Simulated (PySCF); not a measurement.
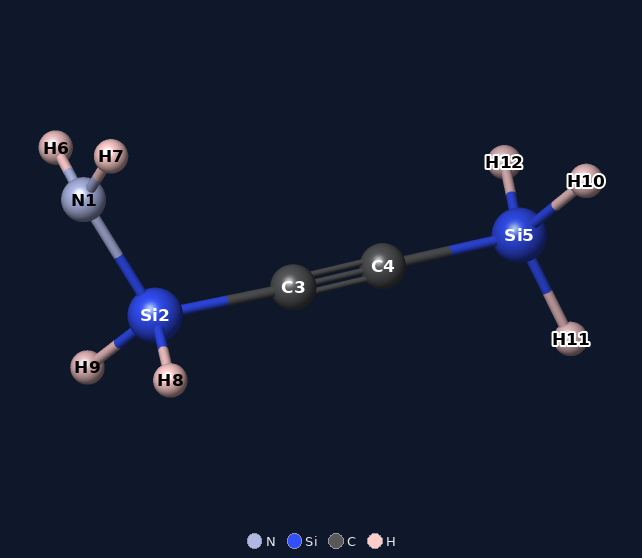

The computed structure is the end point of a GFN2-xTB optimisation. No frequency run is at hand to confirm it as a minimum. Properties computed with B3LYP/pcJ-1 indirect spin-spin coupling, non-relativistic, gas phase (PySCF 2.14.0). Isotopes: 13C, 1H, 15N, 29Si.

Give the spin–spin coupling constants of these pairs, with the number of bonds between them: Si2/H8, Si5/H12, Si5/H10, N1/H8, N1/H9, Si2/Si5.

| pair | bonds apart | J (Hz) |
| --- | --- | --- |
| Si2, H8 | 1 | −251.2 |
| Si5, H12 | 1 | −228.5 |
| Si5, H10 | 1 | −228.5 |
| N1, H8 | 2 | −8.1 |
| N1, H9 | 2 | −8.1 |
| Si2, Si5 | 3 | 2.1 |

The geometry is semi-empirical. Around Si such bond lengths and angles can be off by a tenth of an ångström or more and by several degrees, and values that hang on the shape move with them.

Timing: the B3LYP/pcJ-1 indirect spin-spin coupling run behind this (12 atoms in its input) took 70 s of wall time on one thread of Arm Neoverse N1, with a peak memory of 0.92 GiB. The host was shared with other jobs, which can slow a run.
